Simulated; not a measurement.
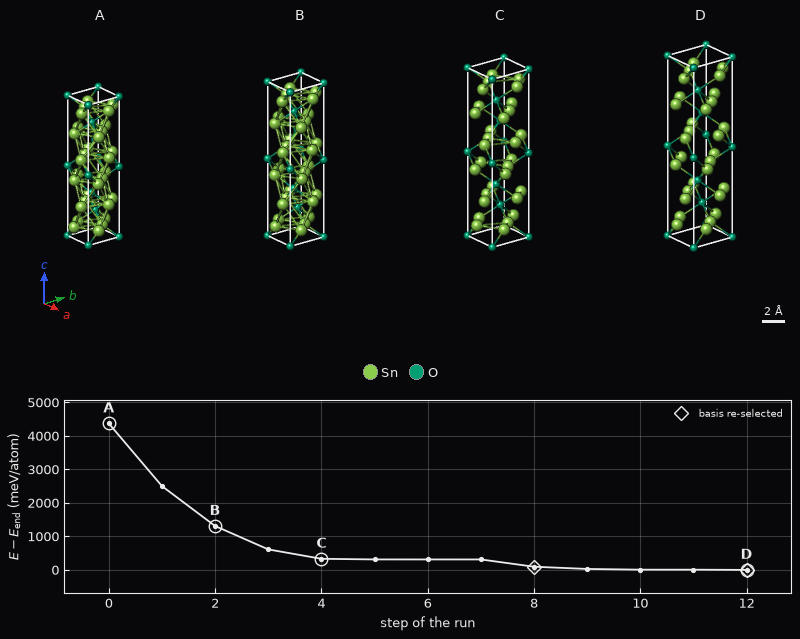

Frames of a relaxation of crystalline Sn$_{3}$O (a generated structure, set up in R-3c) (coarse preliminary run), marked on the history of the run. The picture is a ball-and-stick view of the conventional cell (3 times the calculation's cell), seen slightly off an axis. Lengths and directions refer to the drawn axes.

These are results of DFT PBE, scalar-relativistic, plane waves, PAW, not measurements. Settings: plane-wave cutoff 420 eV; k-point mesh 6 × 6 × 6; occupations gaussian; smearing width 0.1 eV; no spin polarisation; cell and atoms relaxed; force threshold 0.05 eV/Å; at most 80 steps.

**Describe the path.**

After 10 accepted moves (12 points after the start) the energy has fallen by 4373 meV per atom. Largest force component: 6 eV/Å at the start, 0.029 eV/Å at the end. Pressure: 227.40 GPa at the start and 0.13 GPa at the end. At 2 points the geometry stayed and the basis and grid were re-selected for the new cell (energy shift of 217 meV per atom at most each time). The largest moves relative to the cell, 0.12 Å, are those of Sn atoms. O stays in place. The volume changes by +103.2 %, with a = b 4.807 → 6.046 Å (+25.8 %), c 13.313 → 17.094 Å (+28.4 %). Among the contacts that change: Sn–Sn 2.748 → 3.565 Å, Sn–Sn 2.728 → 3.515 Å, Sn–Sn 2.756 → 3.445 Å, O–Sn 1.936 → 2.503 Å. Among the angles between lasting bonds that change: O–Sn–O 133.2° → 128.3°. The space group stays R-3c (No. 167). From step 0 to 2: Sn atoms move most (0.08 Å), volume +30.5 %, energy −3062 meV per atom. From step 2 to 4: Sn atoms move most (0.06 Å), volume +29.7 %, energy −979 meV per atom. From step 4 to 12: Sn atoms move most (0.03 Å), volume +20.1 %, energy −332 meV per atom.

```json
{"step": "0", "E − E(0), meV/atom": "0.00", "largest force component, eV/Å": "6.0271", "pressure, GPa": "227.40", "volume, Å³/atom": "11.098", "note": ""}
{"step": "1", "E − E(0), meV/atom": "-1870.32", "largest force component, eV/Å": "3.6165", "pressure, GPa": "133.21", "volume, Å³/atom": "12.701", "note": ""}
{"step": "2", "E − E(0), meV/atom": "-3061.97", "largest force component, eV/Å": "1.9158", "pressure, GPa": "73.72", "volume, Å³/atom": "14.478", "note": ""}
{"step": "3", "E − E(0), meV/atom": "-3760.37", "largest force component, eV/Å": "0.8407", "pressure, GPa": "34.05", "volume, Å³/atom": "16.537", "note": ""}
{"step": "4", "E − E(0), meV/atom": "-4041.19", "largest force component, eV/Å": "0.2762", "pressure, GPa": "7.54", "volume, Å³/atom": "18.781", "note": ""}
{"step": "5", "E − E(0), meV/atom": "-4060.02", "largest force component, eV/Å": "0.1074", "pressure, GPa": "0.47", "volume, Å³/atom": "19.526", "note": ""}
{"step": "6", "E − E(0), meV/atom": "-4060.40", "largest force component, eV/Å": "0.0533", "pressure, GPa": "-0.10", "volume, Å³/atom": "19.581", "note": ""}
{"step": "7", "E − E(0), meV/atom": "-4060.60", "largest force component, eV/Å": "0.0069", "pressure, GPa": "0.03", "volume, Å³/atom": "19.560", "note": ""}
{"step": "8", "E − E(0), meV/atom": "-4277.85", "largest force component, eV/Å": "0.0328", "pressure, GPa": "11.45", "volume, Å³/atom": "19.560", "note": "same geometry, new basis"}
{"step": "9", "E − E(0), meV/atom": "-4344.14", "largest force component, eV/Å": "0.0180", "pressure, GPa": "5.28", "volume, Å³/atom": "20.897", "note": ""}
{"step": "10", "E − E(0), meV/atom": "-4365.86", "largest force component, eV/Å": "0.0417", "pressure, GPa": "0.97", "volume, Å³/atom": "22.196", "note": ""}
{"step": "11", "E − E(0), meV/atom": "-4366.36", "largest force component, eV/Å": "0.0269", "pressure, GPa": "0.05", "volume, Å³/atom": "22.547", "note": ""}
{"step": "12", "E − E(0), meV/atom": "-4372.72", "largest force component, eV/Å": "0.0285", "pressure, GPa": "0.13", "volume, Å³/atom": "22.547", "note": "same geometry, new basis"}
```

Run time: a run of the PBE cell relaxation behind this (8 atoms in its input) needed 45 s of wall time on 2 threads of Intel Xeon 6975P-C (Granite Rapids), with a peak memory of 0.7 GiB. Launch command: `dft run input.yaml --threads 2 --pin off --max-ram 7168MiB --backend cpu --events-out ev --progress --plain --runs-dir out`. The host was shared with other jobs. The program was a development build.
